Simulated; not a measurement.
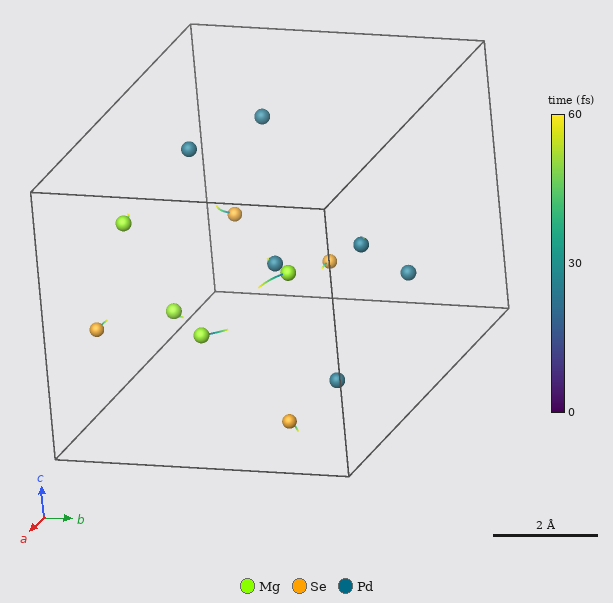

First-principles dynamics of an amorphous cell of composition Mg₂Pd₃Se₂ (14 atoms in the cell), 60 fs long. Lines trace each atom's path, coloured by time; spheres stand at the starting positions. Seen from a free direction in the simulation cell.

Level of theory: DFT, PAW plane waves, PBE. Run with plane-wave cutoff 420 eV; k-point mesh 2 × 3 × 3; Fermi-Dirac smearing 0.05 eV; Nosé-Hoover thermostat (NVT); set temperature 100 K; time step 1 fs.

Question: How do the atoms move?

Answer: Root-mean-square distances from the starting positions over the second half, with the common drift of all atoms taken out: Mg 0.39 Å, Se 0.28 Å, Pd 0.10 Å. The run lasts only 60 fs, too short to tell vibration from diffusion. Over the second half the temperature averages 1169 K (spread ±76 K). That is above the set 100 K, because the structure releases potential energy faster than the thermostat removes it. The potential energy still changes at the end, so equilibrium isn't shown. The potential energy in the second half lies on average 220 meV per atom below the first frame. The first frame is far from relaxed (forces up to 4.2 eV/Å), so much of the motion is the structure settling. The conserved quantity stays between −0.065 and 0.00057 meV per atom of its start. A straight-line fit has a slope that amounts to −0.061 meV per atom over 60 fs (under 0.1 % of the mean kinetic energy), and the ripple about it is under 0.1 % of the kinetic energy's fluctuation. With a drift under 2 % and a ripple under 7 %, the integration is accurate.

Limits of the set-up: the periodic images lie only 5.2 Å apart, so the values are limited by the cell's size.

The run behind this (14 atoms in its input) took 10 min (wall time) on 2 threads of Arm Neoverse V1. The command was `dft run input.yaml --threads 2 --pin off --max-ram 2560MiB --backend cpu --events-out ev --progress --plain --runs-dir out`. The host was shared, so the time is rough. The program was a development build.
